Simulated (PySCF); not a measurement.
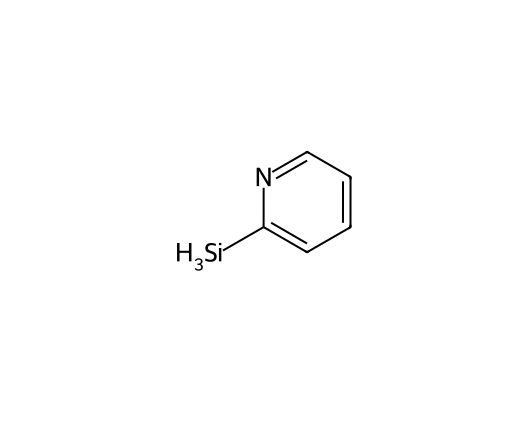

Computed geometry: GFN2-xTB optimisation. No frequency run is at hand to confirm it as a minimum. Level of theory: PBE0/def2-SVPD, gas phase (PySCF 2.14.0). Excitations: vertical, linear response.

Predict the main results.

The species is C₅H₇NSi (`[SiH3]c1ccccn1`).
- dipole moment: 2.34 D
- HOMO energy (Kohn–Sham orbital): −7.21 eV
- LUMO energy (Kohn–Sham orbital): −1.11 eV
- HOMO–LUMO gap: 6.10 eV
- mean static polarisability: 89.8 bohr³
- lowest vertical singlet excitation: 4.46 eV
- its oscillator strength: 0.004
- brightest of the 8 lowest singlets: 7.11 eV
- its oscillator strength: 0.24

The geometry is semi-empirical. Around Si such bond lengths and angles can be off by a tenth of an ångström or more and by several degrees, and values that hang on the shape move with them.

Run time: the TDDFT PBE0/def2-SVPD run behind this (14 atoms in its input) took 23 s of wall time on one thread (processor not recorded).
